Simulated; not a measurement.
# Ir3Ru2: a trial structure relaxed

Where does this trial cell of Ir3Ru2 go when cell and atoms are let free, and does the end survive a random kick?

Program: an electronic-structure code. Level of theory: DFT PBE, scalar-relativistic, plane waves, PAW. These are calculated values, not measurements.

## 1. Starting point

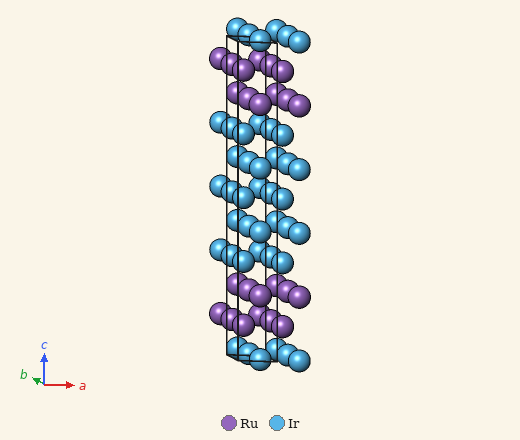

Start, viewed slightly off an axis; ruthenium purple, iridium blue. 2×3×1 cells are drawn. Atoms on the faces are drawn again on the opposite ones.

Coordinates:

```cif
data_structure
_symmetry_space_group_name_H-M 'P 1'
_symmetry_Int_Tables_number 1
_cell_length_a 2.7122
_cell_length_b 2.7122
_cell_length_c 21.7849
_cell_angle_alpha 90.000
_cell_angle_beta 90.000
_cell_angle_gamma 120.000
_cell_volume 138.78
loop_
_atom_site_label
_atom_site_type_symbol
_atom_site_fract_x
_atom_site_fract_y
_atom_site_fract_z
_atom_site_occupancy
Ru1 Ru 0.33333 0.66667 0.90000 1
Ru2 Ru 0.33333 0.66667 0.10000 1
Ru3 Ru 0.66667 0.33333 0.20000 1
Ru4 Ru 0.66667 0.33333 0.80000 1
Ir1 Ir 0.33333 0.66667 0.30000 1
Ir2 Ir 0.33333 0.66667 0.50000 1
Ir3 Ir 0.33333 0.66667 0.70000 1
Ir4 Ir 0.66667 0.33333 0.00000 1
Ir5 Ir 0.66667 0.33333 0.40000 1
Ir6 Ir 0.66667 0.33333 0.60000 1
```

The start is an ordering of an alloy on its end members' structure types: elements ordered on the sites of the H type, Ru/Ir on H (P-6m2, No. 187).

## 2. Probe: one point on a coarse mesh

File input.yaml:

```yaml
crystal:
  lattice:
    - [2.71217479, 0.0, 0.0]
    - [-1.35608739, 2.34881227, 0.0]
    - [0.0, 0.0, 21.78488729]
  atoms:
    - { symbol: Ru, position: [0.33333333, 0.66666667, 0.9] }
    - { symbol: Ru, position: [0.33333333, 0.66666667, 0.1] }
    - { symbol: Ru, position: [0.66666667, 0.33333333, 0.2] }
    - { symbol: Ru, position: [0.66666667, 0.33333333, 0.8] }
    - { symbol: Ir, position: [0.33333333, 0.66666667, 0.3] }
    - { symbol: Ir, position: [0.33333333, 0.66666667, 0.5] }
    - { symbol: Ir, position: [0.33333333, 0.66666667, 0.7] }
    - { symbol: Ir, position: [0.66666667, 0.33333333, 0.0] }
    - { symbol: Ir, position: [0.66666667, 0.33333333, 0.4] }
    - { symbol: Ir, position: [0.66666667, 0.33333333, 0.6] }
basis:
  ecutwfc: 420
kpoints:
  mp_grid: { grid: [6, 6, 1] }
hamiltonian:
  xc: pbe
scf:
  occupations: { method: gaussian, width: 0.1 }
  lower_state_search: "off"
output:
  forces: true
  stress: true
  eigenvalues: true
```

Command:

```console
> dft run input.yaml --threads 4 --pin off --max-ram 8192MiB --backend cpu --events-out ev --progress --plain --runs-dir out
```

Log, shortened:

```text
[...]
SCF converged after 8 iterations
Free energy (F): -95125.959238 eV
[...]
E sigma→0 (E₀):  -95125.934056 eV
Entropy (-TS):   -0.050364 eV (-5.036 meV/atom)
Fermi energy:    25.132972 eV
[...]
--- Forces (eV/Å), atoms counted from 1 ---
  atom   1  Ru     0.00000000     0.00000000    -0.61306233
  atom   2  Ru     0.00000000     0.00000000     0.61306233
  atom   3  Ru     0.00000000     0.00000000    -0.55052131
  atom   4  Ru    -0.00000000     0.00000000     0.55052131
  atom   5  Ir     0.00000000     0.00000000    -0.71069964
  atom   6  Ir    -0.00000000     0.00000000     0.00000000
  atom   7  Ir     0.00000000     0.00000000     0.71069964
  atom   8  Ir    -0.00000000     0.00000000     0.00000000
[...]
--- Stress (GPa, compression-positive) ---
       14.088533      -0.000000       0.000000
       -0.000000      14.088533       0.000000
        0.000000       0.000000       2.520431
  P = ⅓ Tr σ = 10.2325 GPa (102.325 kbar)
--- Band table (eV; the first three rows and the last of 7) ---
[...]
```

Run time: 1.9 s. Hardware: 4 threads of Arm Neoverse V2, shared host; peak memory 0.56 GiB.

From the probe: pressure 10.2 GPa, largest force 0.71 eV/Å, gap on this mesh none (metal). A guess like this is first relaxed loosely on the coarse mesh.

## 3. A loose first relaxation

input.yaml: that of step 2 with these lines changed.

```diff
@@ -29 +29,6 @@
   eigenvalues: true
+relax:
+  adjacent_minimum: "off"
+  f_tol: 0.04
+  max_steps: 70
+  cell: { stress_tol: 0.4 }
```

Command:

```console
> dft run input.yaml --threads 4 --pin off --max-ram 8192MiB --backend cpu --events-out ev --progress --plain --runs-dir out
```

Log:

```text
Warning: RAYON_NUM_THREADS=4 ignored (pool sized by the plan → 4); use --threads N
Engine: dft, aarch64-unknown-linux-gnu
Pseudopotentials: kind: paw
Pseudopotential: Ru, paw, valence charge 16, recommended cutoff 420 eV (normal), Ru.paw
Pseudopotential: Ir, paw, valence charge 17, recommended cutoff 420 eV (normal), Ir.paw
Functional definition: PBE
  parameter kappa = 0.804
  parameter beta = 0.06672455060314922
  exchange = pbe_x(kappa = kappa, mu = beta*pi^2/3)
  correlation = pbe_c(beta = beta)
Crystal: 10 atoms, lattice volume = 138.778 Å³
Basis set: ecut = 420 eV, 2743 PW (Γ), exchange–correlation on 40×40×300 points (8 copies of the dense FFT grid, shifted against one another)
Bands: 100, of which v1, the nominal top of the filled ones, is band 83 counted from 1 (82 counted from 0)
Symmetry: 12 space group operations
Space group: P-6m2 (ITA 187), of the structure as read, at distance tolerance 5.2e-5 Å
k-points: 7 of 36 (time reversal used)
Non-local potential: Ru, projectors of the file, l = 0: 3, l = 1: 2, l = 2: 2, l = 3: 1
Non-local potential: Ir, projectors of the file, l = 0: 3, l = 1: 2, l = 2: 2, l = 3: 1
PAW form: soft (Blöchl's): semilocal exchange-correlation on the pseudo side does not see the compensation charge
PAW one-centre angular grid: Ru, 590 points (default); XC on 64 Gauss nodes
PAW one-centre angular grid: Ir, 590 points (default); XC on 64 Gauss nodes
Initial density: superposition of atomic densities (neutral atoms: chi_scale 0, normalization atom), corrected by the library's trained network
Initial wavefunctions: pseudopotential atomic-orbital guess
Functional: x = pbe(κ = 0.804, μ = 0.2195149727645171), c = pbe(β = 0.06672455060314922)
SCF iter   1: F=—  HF=-95125.963544 eV  |F-HF|=—  |Δ(HF+E_count)|=         —  Δρ=1.32e-2  dr2=7.14e-1  ethr=1.77e-3  ⟨swp⟩=5.4  Hψ=2198  notcnv=0  defer=4
preconditioner: auto → Kerker (q_TF=auto, 2.811 Å⁻¹)  [metal: Δε(μ)=0.024 eV  Ē_g=6.186 eV  σ=0.100 eV  W_gap=0.13  n_scr=48 (ndim 8)  ℏωp=29.2 eV  f_vac=0.000  D(μ)=9.80/eV (n_scr^D=126)]
SCF iter   2: F=—  HF=-95125.960635 eV  |F-HF|=—  |Δ(HF+E_count)|=   2.91e-3  Δρ=7.00e-3  dr2=3.05e-1  ethr=4.30e-4  ⟨swp⟩=1.0  Hψ=805  notcnv=0  defer=4
SCF iter   3: F=—  HF=-95125.959414 eV  |F-HF|=—  |Δ(HF+E_count)|=   1.22e-3  Δρ=8.99e-4  dr2=1.08e-2  ethr=1.83e-4  ⟨swp⟩=1.0  Hψ=661  notcnv=0  defer=4
SCF iter   4: F=—  HF=-95125.959270 eV  |F-HF|=—  |Δ(HF+E_count)|=   1.45e-4  Δρ=2.36e-4  dr2=2.47e-3  ethr=6.50e-6  ⟨swp⟩=1.0  Hψ=661  notcnv=0  defer=4
SCF iter   5: F=—  HF=-95125.959243 eV  |F-HF|=—  |Δ(HF+E_count)|=   2.70e-5  Δρ=1.10e-4  dr2=2.16e-5  ethr=1.49e-6  ⟨swp⟩=1.0  Hψ=661  notcnv=0  defer=4
SCF iter   6: F=—  HF=-95125.959238 eV  |F-HF|=—  |Δ(HF+E_count)|=   4.65e-6  Δρ=2.47e-5  dr2=1.74e-5  ethr=1.30e-8  ⟨swp⟩=2.0  Hψ=1106  notcnv=0  defer=4
SCF iter   7: F=—  HF=-95125.959238 eV  |F-HF|=—  |Δ(HF+E_count)|=   1.60e-7  Δρ=7.13e-6  dr2=2.04e-7  ethr=1.05e-8  ⟨swp⟩=1.0  Hψ=661  notcnv=0  defer=4
SCF iter   8: F=-95125.959238 eV  HF=-95125.959238 eV  |F-HF|=2.09e-8  |Δ(HF+E_count)|=   2.53e-9  Δρ=1.56e-6  dr2=2.26e-8  ethr=6.02e-11  ⟨swp⟩=7.1  Hψ=2159  notcnv=0
SCF 1 converged in 8 iterations: F = -95125.959238 eV  dr2 = 2.26e-8
relax step   1: F+E_penalty+E_count = -95125.95923780 eV  Δ(F+E_penalty+E_count) = +0.000e0 eV  max|allowed force component| = 7.107e-1 eV/Å  Δτ_max = 0.0000 Å  P = +10.233 GPa  Ω = 138.778 Å³  (8 SCF iters, dr2 threshold 1.00e-7 eV, accepted)
[... 15 lines left out ...]
relax step   2: F+E_penalty+E_count = -95125.78831833 eV  Δ(F+E_penalty+E_count) = +1.709e-1 eV  max|allowed force component| = 5.555e-1 eV/Å  Δτ_max = 0.1937 Å  P = -13.334 GPa  Ω = 149.842 Å³  energy of the carried Pulay correction = -5.484e-3 eV  (8 SCF iters, dr2 threshold 1.00e-6 eV, rejected (line search))
[... 14 lines left out ...]
relax step   3: F+E_penalty+E_count = -95126.27574289 eV  Δ(F+E_penalty+E_count) = -3.165e-1 eV  max|allowed force component| = 1.887e-1 eV/Å  Δτ_max = 0.0928 Å  P = -1.263 GPa  Ω = 143.297 Å³  energy of the carried Pulay correction = -2.291e-3 eV  (9 SCF iters, accepted)
[... 12 lines left out ...]
relax step   4: F+E_penalty+E_count = -95126.27936811 eV  Δ(F+E_penalty+E_count) = -3.625e-3 eV  max|allowed force component| = 1.170e-1 eV/Å  Δτ_max = 0.0208 Å  P = +0.025 GPa  Ω = 142.719 Å³  energy of the carried Pulay correction = -2.003e-3 eV  (6 SCF iters, dr2 threshold 1.00e-6 eV, accepted)
[... 11 lines left out ...]
relax step   5: F+E_penalty+E_count = -95126.28070754 eV  Δ(F+E_penalty+E_count) = -1.339e-3 eV  max|allowed force component| = 1.008e-2 eV/Å  Δτ_max = 0.0093 Å  P = -0.020 GPa  Ω = 142.738 Å³  energy of the carried Pulay correction = -2.012e-3 eV  (6 SCF iters, dr2 threshold 8.56e-7 eV, accepted)
[... 15 lines left out ...]
relax step   6: F+E_penalty+E_count = -95126.28207189 eV  Δ(F+E_penalty+E_count) = -1.364e-3 eV  max|allowed force component| = 1.010e-2 eV/Å  Δτ_max = 0.0000 Å  P = -0.034 GPa  Ω = 142.738 Å³  stress off target by 4.88e-2 GPa  SCF on the basis re-selected at this cell (its energy is not comparable with the rows above)  (7 SCF iters)
basis re-selected at this cell: Δ(F+E_penalty+E_count) = -1.364e-3 eV, ΔP = -0.014 GPa vs the last step (what re-selecting the basis moved, of the pressure what is left beyond the Pulay correction that the steps carried, after the strain that the cell walked since its last selection, with what the two solves' SCF thresholds leave and, on support functions, any second-order correction that the steps lacked; it is no measure of the basis error at this ecutwfc). This SCF's stress stands 4.88e-2 GPa from its target on what of the cell is left free (relax.cell.stress_tol is 4.00e-1 GPa) and its largest allowed force component is 1.01e-2 eV/Å (relax.f_tol is 4.00e-2 eV/Å): within both
SCF converged after 7 iterations
Free energy (F): -95126.282072 eV
Harris-Foulkes:  -95126.282072 eV  (|F-HF|=1.46e-11)
Internal energy: -95126.239272 eV  (E = F + TS)
E sigma→0 (E₀):  -95126.260672 eV
Entropy (-TS):   -0.042800 eV (-4.280 meV/atom)
Fermi energy:    24.291837 eV
--- Per-component energies (eV) ---
  E_band       = -818.712943
  E_kinetic    = 5788.716027
  E_local      = -11717.520276  (includes V_loc(G=0)·N_el)
  E_nonlocal   = 1807.644140
  E_hartree    = 4167.325606
  E_xc         = -2368.366845
  E_vxc        = -2755.311104  (∫ρ·V_xc dr)
  E_paw        = -69182.715957  (= ΣΔE_a)
  E_vpaw       = -2276.892605  (= ΣTr[D̂ρ^β])
  E_aug_tail   = -0.000331  (compensation charges beyond the density's cutoff)
  E_ewald      = -23621.321635
  E_smearing   = -0.042800  (= −TS)
  E_closure    = -0.000000  (closes the sum)
  Σ components = -95126.282072   (vs F -95126.282072, Δ=0.00e0)
--- Forces (eV/Å), atoms counted from 1 ---
  atom   1  Ru    -0.00000000     0.00000000    -0.01009829
  atom   2  Ru     0.00000000     0.00000000     0.01009829
  atom   3  Ru    -0.00000000     0.00000000    -0.00370651
  atom   4  Ru     0.00000000     0.00000000     0.00370651
  atom   5  Ir     0.00000000     0.00000000     0.00029478
  atom   6  Ir     0.00000000     0.00000000     0.00000000
  atom   7  Ir     0.00000000     0.00000000    -0.00029478
  atom   8  Ir    -0.00000000    -0.00000000     0.00000000
  atom   9  Ir     0.00000000     0.00000000    -0.00242964
  atom  10  Ir    -0.00000000     0.00000000     0.00242964
  max |Σ_I F_I| component: 5.55e-17 eV/Å
--- Stress (GPa, compression-positive) ---
       -0.048761       0.000000       0.000000
        0.000000      -0.048761       0.000000
        0.000000       0.000000      -0.004359
  P = ⅓ Tr σ = -0.0340 GPa (-0.340 kbar)
--- Band table (eV; the first three rows and the last of 7) ---
  k-point 0: bands = ["-68.5618", "-68.4971", "-68.4908", "-68.4593", "-68.4579", "-68.4126", "-49.0620", "-49.0618", "-48.9403", "-48.9400", "-25.8137", "-25.6539", "-25.4918", "-25.4118", "-25.2863", "-25.1566", "-25.1566", "-25.1560", "-25.0848", "-25.0848", "-25.0672", "-25.0672", "-25.0185", "-25.0185", "-25.0145", "-25.0145", "-24.9856", "-24.9856", "-19.3722", "-19.3612", "-18.7628", "-18.7503", "-18.6759", "-18.6759", "-18.6757", "-18.6757", "-18.5669", "-18.5669", "-18.5665", "-18.5665", "13.6674", "14.4475", "15.0040", "15.5026", "16.2241", "16.4712", "17.2730", "17.4174", "17.8147", "18.0853", "20.2882", "20.3534", "20.4722", "20.4722", "20.4801", "20.4801", "20.6234", "20.6234", "20.6362", "20.7880", "20.7880", "20.8125", "20.8125", "20.9962", "21.1041", "21.1041", "21.1079", "21.1079", "21.1094", "21.3717", "21.3717", "21.5622", "21.6651", "21.6651", "21.7197", "21.9021", "21.9021", "22.0420", "22.0420", "22.6664", "22.6664", "22.6736", "22.6736", "22.9255", "23.3574", "23.6566", "23.6566", "23.7230", "23.7230", "24.4644", "24.4644", "24.4839", "24.4839", "24.7099", "24.7099", "24.7303", "25.0172", "25.0172", "25.0244", "25.0244"]
[... 3 lines left out ...]
--- Relaxed structure (5 steps of the walk, 4 accepted, 1 SCFs on fresh bases) ---
  F+E_penalty+E_count = -95126.28207189 eV   max|allowed force component| = 1.010e-2 eV/Å   (the final SCF, on the basis selected at the relaxed cell)
  cell:  # Å, volume = 142.7379 Å³
    - [2.762574233444933, -2.9403949388686155e-9, 0.0]
    - [-1.3812871141760097, 2.3924594674738318, 0.0]
    - [0.0, 0.0, 21.596367190920073]
  atoms:
    - { symbol: Ru, position: [0.33333333333333337, 0.6666666666666665, 0.8996746733831272] }
    - { symbol: Ru, position: [0.33333333333333337, 0.6666666666666665, 0.10032532661687274] }
    - { symbol: Ru, position: [0.6666666666666666, 0.33333333333333326, 0.1964736711172691] }
    - { symbol: Ru, position: [0.6666666666666666, 0.33333333333333326, 0.8035263288827308] }
    - { symbol: Ir, position: [0.33333333333333337, 0.6666666666666665, 0.2957022112237437] }
    - { symbol: Ir, position: [0.33333333333333337, 0.6666666666666665, 0.4999999999999999] }
    - { symbol: Ir, position: [0.33333333333333337, 0.6666666666666665, 0.704297788776256] }
    - { symbol: Ir, position: [0.6666666666666666, 0.33333333333333326, 0.0] }
    - { symbol: Ir, position: [0.6666666666666666, 0.33333333333333326, 0.3981870448636295] }
    - { symbol: Ir, position: [0.6666666666666666, 0.33333333333333326, 0.6018129551363703] }
```

It took 14 s on 4 threads of Arm Neoverse V2, shared host; peak memory 0.62 GiB.

Step by step:

```
step  energy from step 1 (eV/cell)  largest force component (eV/Å)  pressure (GPa)  volume (Å³)
   1                        0.0000                          0.7107           10.23       138.78
   2                        0.1709                          0.5555          -13.33       149.84
   3                       -0.3165                          0.1887           -1.26       143.30
   4                       -0.3201                          0.1170            0.03       142.72
   5                       -0.3215                          0.0101           -0.02       142.74
   6                       -0.3228                          0.0101           -0.03       142.74
```

Step 1 is the start. Step 6 repeats the geometry before it on a plane-wave basis chosen anew for that cell, so its energy need not be comparable with the rows above. Step 2 was tried and not accepted.

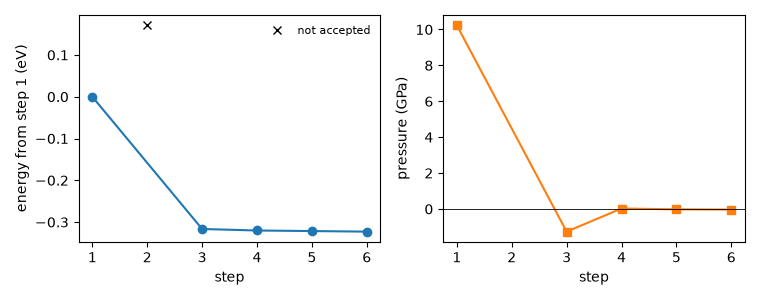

Energy and pressure along the relaxation.

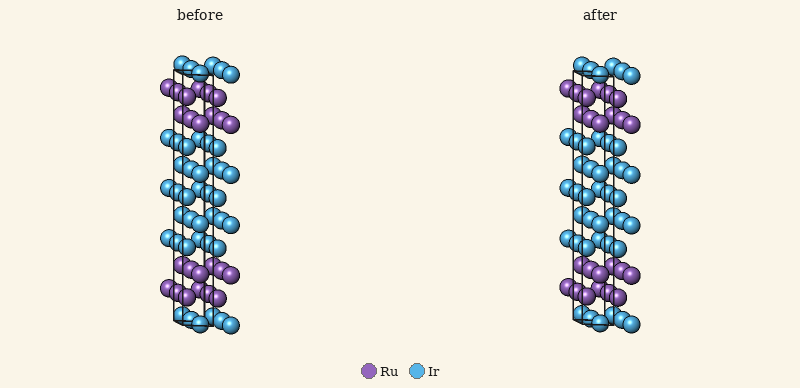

The structure before (left) and after (right) the relaxation, drawn at the same scale.

|  | before | after | change |
| --- | --- | --- | --- |
| a (Å) | 2.712 | 2.763 | +1.9 % |
| b (Å) | 2.712 | 2.763 | +1.9 % |
| c (Å) | 21.785 | 21.596 | -0.9 % |
| volume (Å³/atom) | 13.88 | 14.27 | +2.9 % |
| shortest distance (Å) | 2.683 | 2.618 | -2.4 % |
| space group (0.01 Å) | P-6m2 | P-6m2 | same |

The run keeps the 12 symmetry operations of the start, so it could not have lowered the symmetry.

## 4. Spin check on a coarse mesh

File input.yaml:

```yaml
crystal:
  lattice:
    - [2.7625742334, 0.0, 0.0]
    - [-1.3812871167, 2.392459466, 0.0]
    - [0.0, 0.0, 21.5963671909]
  atoms:
    - { symbol: Ru, position: [0.3333333333, 0.6666666667, 0.8996746734], spin: 1.0 }
    - { symbol: Ru, position: [0.3333333333, 0.6666666667, 0.1003253266], spin: 1.0 }
    - { symbol: Ru, position: [0.6666666667, 0.3333333333, 0.1964736711], spin: 1.0 }
    - { symbol: Ru, position: [0.6666666667, 0.3333333333, 0.8035263289], spin: 1.0 }
    - { symbol: Ir, position: [0.3333333333, 0.6666666667, 0.2957022112], spin: 1.0 }
    - { symbol: Ir, position: [0.3333333333, 0.6666666667, 0.5], spin: 1.0 }
    - { symbol: Ir, position: [0.3333333333, 0.6666666667, 0.7042977888], spin: 1.0 }
    - { symbol: Ir, position: [0.6666666667, 0.3333333333, 0.0], spin: 1.0 }
    - { symbol: Ir, position: [0.6666666667, 0.3333333333, 0.3981870449], spin: 1.0 }
    - { symbol: Ir, position: [0.6666666667, 0.3333333333, 0.6018129551], spin: 1.0 }
basis:
  ecutwfc: 420
kpoints:
  mp_grid: { grid: [6, 6, 1] }
hamiltonian:
  xc: pbe
scf:
  occupations: { method: gaussian, width: 0.1 }
  lower_state_search: "off"
output:
  forces: true
  stress: true
  eigenvalues: true
  populations: true
magnetization:
  spin_polarized: true
```

Command:

```console
> dft run input.yaml --threads 4 --pin off --max-ram 8192MiB --backend cpu --events-out ev --progress --plain --runs-dir out
```

Log, shortened:

```text
[...]
SCF converged after 22 iterations
Magnetization: 0.0000 μB (83.0000 up, 83.0000 down)
Absolute magnetization: 0.0000 μB (∫|ρ↑−ρ↓|, with the PAW one-centre terms)
Spin contamination: 0.0000 ħ² per cell (⟨S²⟩ above its minimum at these occupations)
[...]
Free energy (F): -95126.282072 eV
[...]
E sigma→0 (E₀):  -95126.260672 eV
Entropy (-TS):   -0.042800 eV (-4.280 meV/atom)
Fermi energy:    24.291837 eV
[...]
--- Löwdin populations: 10 sites ---
  site symbol       q [e]    m [muB]
     0     Ru     15.9635     0.0000
     1     Ru     15.9635     0.0000
     2     Ru     15.9491     0.0000
     3     Ru     15.9491     0.0000
     4     Ir     16.7618    -0.0000
     5     Ir     16.7984    -0.0000
     6     Ir     16.7618    -0.0000
     7     Ir     16.7431     0.0000
     8     Ir     16.8117     0.0000
     9     Ir     16.8117     0.0000
  spilling = 0.008952 (of n_electrons = 166.000000)
```

It took 9.7 s on 4 threads of Arm Neoverse V2, shared host; peak memory 0.67 GiB.

Per atom:

```
atom  Löwdin electrons
 Ru1             15.96
 Ru2             15.96
 Ru3             15.95
 Ru4             15.95
 Ir5             16.76
 Ir6             16.80
 Ir7             16.76
 Ir8             16.74
 Ir9             16.81
Ir10             16.81
```

The Löwdin counts miss 1.49 of the 166 electrons, which the atomic orbitals do not span, so they are no charges.

The same cell is solved with trial moments on Ir and Ru. The largest site moment that stays is 0.00 μB and the cell's total 0.00 μB. The workflow keeps spin only above 0.25 μB on a site, so the next run goes without spin.

(Part 1 of 3 ends here.)
